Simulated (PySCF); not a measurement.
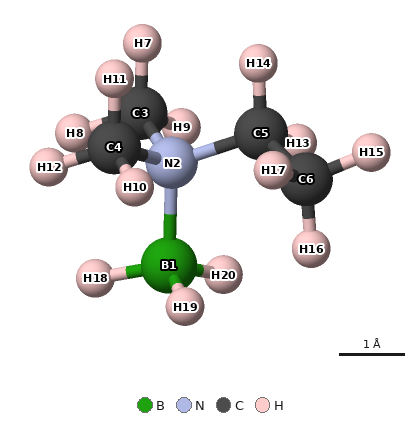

Fig. 1: The input geometry (ball-and-stick view, seen at a tilt; atoms are numbered from 1 in the order of the input). Bond lengths as drawn: B–H 1.22 to 1.23 Å, B–N 1.64 Å, C–C 1.51 Å, C–H 1.10 to 1.11 Å and C–N 1.47 to 1.49 Å.

Excited-state calculation, with input and output: C4H14BN

System: C4H14BN (B(NMe2Et)H3).
Method: TDDFT wB97X-D/def2-SVPD, vertical, gas phase, core orbitals frozen in the response (PySCF 2.14.0).

The geometry comes from this level: PBE0-D3(BJ)/def2-SVP. It belongs to a series of runs on one base structure; here: donor: NH3 to NMe2Et.

Input file:
```
{"job": {"kind": "uv", "xc": "wB97X-D", "basis": "def2-SVPD", "ip": false, "nstates": 10}, "charge": 0, "multiplicity": 1}
B      0.439451    -0.052260    -1.609042
N      0.414410    -0.068576     0.033736
C      1.455948    -1.002163     0.494417
C      0.720747     1.279167     0.538314
C     -0.892645    -0.553718     0.558092
C     -2.105613     0.252987     0.153394
H      1.463791    -1.060432     1.595322
H      2.429838    -0.658220     0.127650
H      1.254959    -1.993248     0.069785
H     -0.015025     1.991643     0.150886
H      0.717443     1.292499     1.640840
H      1.709110     1.573830     0.165319
H     -0.995166    -1.584277     0.189757
H     -0.810311    -0.599952     1.659482
H     -2.999130    -0.217206     0.589792
H     -2.218846     0.276119    -0.937629
H     -2.068496     1.288199     0.522672
H      1.605364     0.180172    -1.909041
H     -0.312319     0.838973    -1.978005
H      0.068901    -1.169367    -1.956422
```

The first line tells a small driver script what to run in PySCF; the rest is the geometry in Å.

Run as:
```bash
OMP_NUM_THREADS=1 python <driver script> task.json out
```

What the program printed:
```
coarse grid: 15176 points
cycle   1  E = -240.1329731507  dE =  4.914e-01  |g| = 3.508e-01  |ddm| = 6.109e+00
cycle   2  E = -240.1564267542  dE = -2.345e-02  |g| = 2.611e-01  |ddm| = 1.129e+00
cycle   3  E = -240.1712164459  dE = -1.479e-02  |g| = 5.559e-02  |ddm| = 4.256e-01
cycle   4  E = -240.1718082054  dE = -5.918e-04  |g| = 2.282e-02  |ddm| = 1.188e-01
cycle   5  E = -240.1719382475  dE = -1.300e-04  |g| = 2.416e-03  |ddm| = 4.751e-02
cycle   6  E = -240.1719399454  dE = -1.698e-06  |g| = 9.020e-04  |ddm| = 9.131e-03
final grid: 142240 points
cycle   7  E = -240.2103101889  dE = -1.255e-04  |g| = 4.729e-03  |ddm| = 2.386e-01
cycle   8  E = -240.2103136563  dE = -3.467e-06  |g| = 3.560e-03  |ddm| = 2.627e-02
cycle   9  E = -240.2103163809  dE = -2.725e-06  |g| = 8.189e-04  |ddm| = 6.217e-03
cycle  10  E = -240.2103165252  dE = -1.443e-07  |g| = 3.101e-04  |ddm| = 2.407e-03
cycle  11  E = -240.2103165500  dE = -2.481e-08  |g| = 4.288e-05  |ddm| = 9.143e-04
cycle  12  E = -240.2103165506  dE = -6.295e-10  |g| = 1.159e-05  |ddm| = 2.128e-04
```

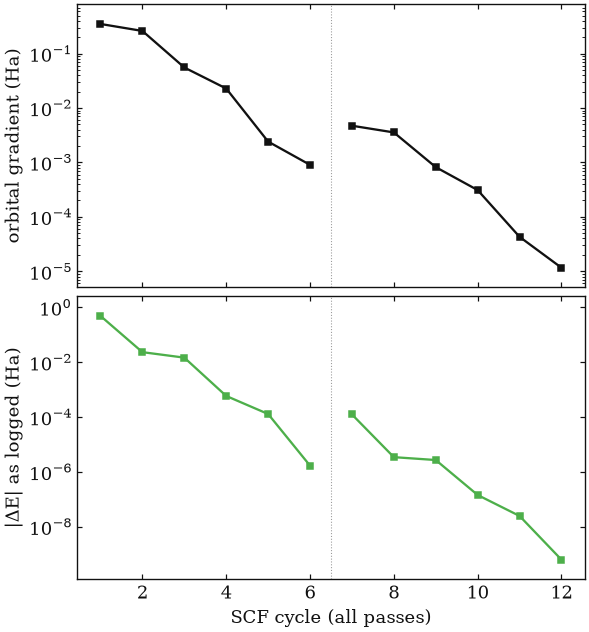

Fig. 2: Convergence of the self-consistent field: orbital gradient and size of the energy change against the SCF cycle. The dotted line marks the change from a coarse to the final integration grid. The first 6 cycles use a coarse grid, the final grid takes over at cycle 7, and the field converges after 12 cycles in all.

```
converged SCF energy = -240.2103165506

Static polarisability (au): isotropic 76.675, principal 73.731 75.134 81.160

Singlet excitations
state   eV       nm        f      main configurations
  1   7.7653    159.7   0.06345   H->L 0.62, H-1->L 0.14, H->L+2 0.10
  2   7.8139    158.7   0.07331   H-1->L 0.61, H->L 0.15
  3   8.4133    147.4   0.01475   H->L+2 0.54, H->L+5 0.19
  4   8.4991    145.9   0.01144   H-1->L+2 0.60, H-1->L+5 0.19
  5   8.8369    140.3   0.00256   H->L+1 0.66, H->L+3 0.12
  6   8.9241    138.9   0.00340   H-1->L+1 0.47, H->L+3 0.23
  7   8.9540    138.5   0.02242   H-2->L 0.24, H->L+3 0.21, H-1->L+1 0.20
  8   8.9861    138.0   0.02910   H-1->L+3 0.30, H-2->L 0.27, H->L+3 0.09
  9   9.0807    136.5   0.02957   H-1->L+3 0.30, H-2->L 0.28
 10   9.1592    135.4   0.01672   H->L+5 0.27, H->L+6 0.12, H->L 0.11

Triplet excitations (Tamm-Dancoff, eV): 7.6633 7.7173 8.2597 8.3555
```

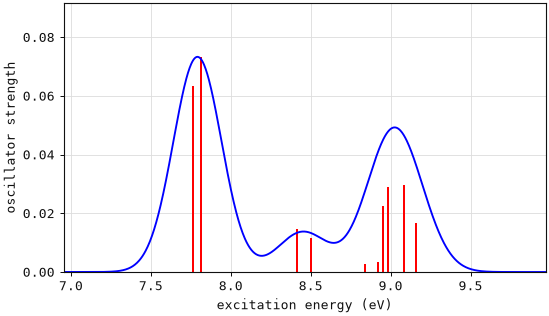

Fig. 3: Computed excitations as sticks (degenerate states added up, dark ones marked on the axis), with a Gaussian envelope of 0.35 eV full width at half maximum, scaled to the tallest. Of the 10 states the lowest lies at 7.77 eV (f = 0.063); the strongest line is at 7.81 eV, or 159 nm (f = 0.073).

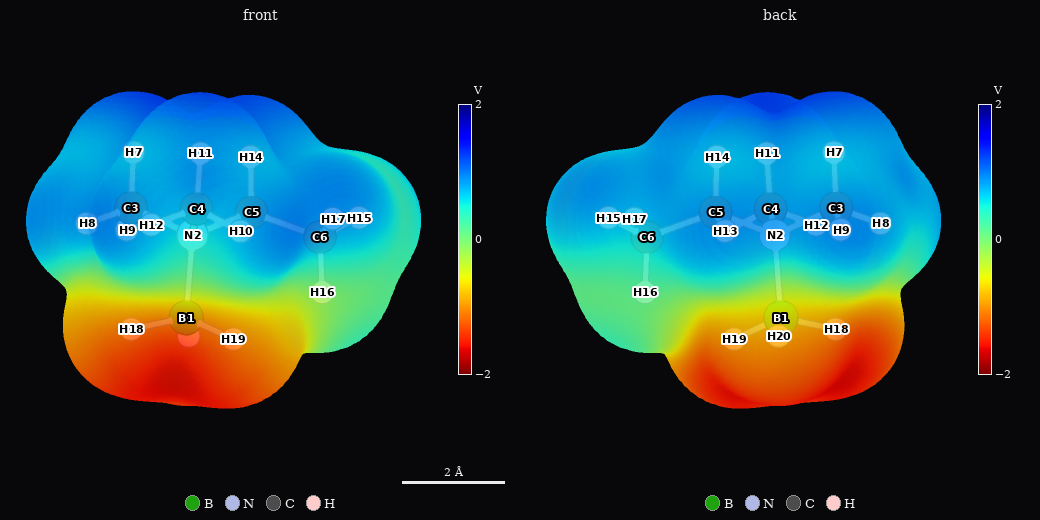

Fig. 4: The electrostatic potential painted on the density surface at 0.002 e/bohr³, seen face on and from behind; red is negative and blue positive. A positive charge is drawn to the negative regions and a negative charge to the positive ones.

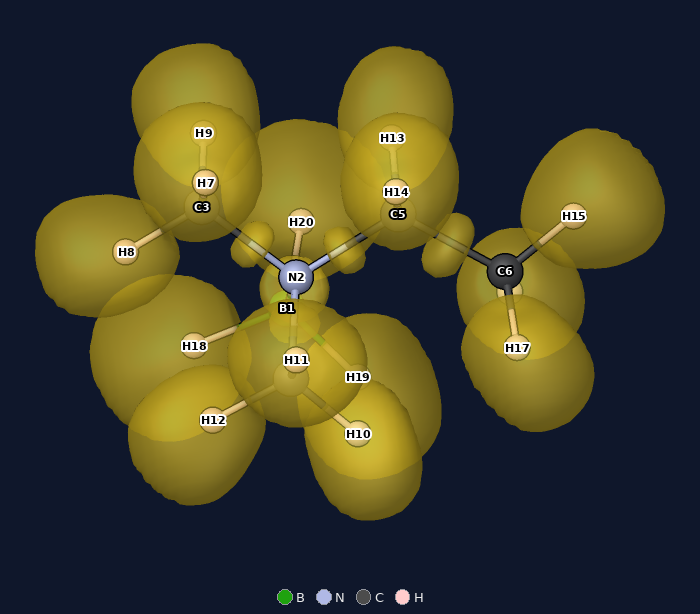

Fig. 5: Isosurface of the electron localisation function at 0.85 (yellow), seen from the side. Core shells and regions of very low density are left out. The ELF exceeds this value in one region between bonded B–N atoms (shared pairs), one region between bonded C–C atoms (shared pairs), three regions between bonded C–N atoms (shared pairs) and 14 regions around hydrogen nuclei. Along the contacts the grid gives the following. C–N (1.47 Å): the ELF peaks at about 0.95 between the atoms (localised, shared-pair bonding). C–C (1.51 Å): the ELF peaks at about 0.95 between the atoms, as expected for localised, shared-pair bonding.

Key numbers:

```csv
quantity,value
outcome,converged
total energy,−240.210317 hartree
HOMO,−9.49 eV
LUMO,2.01 eV
dipole moment,4.91 D
mean polarisability,76.68 a.u.
lowest singlet excitation,7.77 eV
hardware,"1 CPU thread, shared host"
wall time,1.9 min
peak memory,0.98 GiB
```

Hardware: one thread of AMD EPYC. The machine was shared with other jobs.
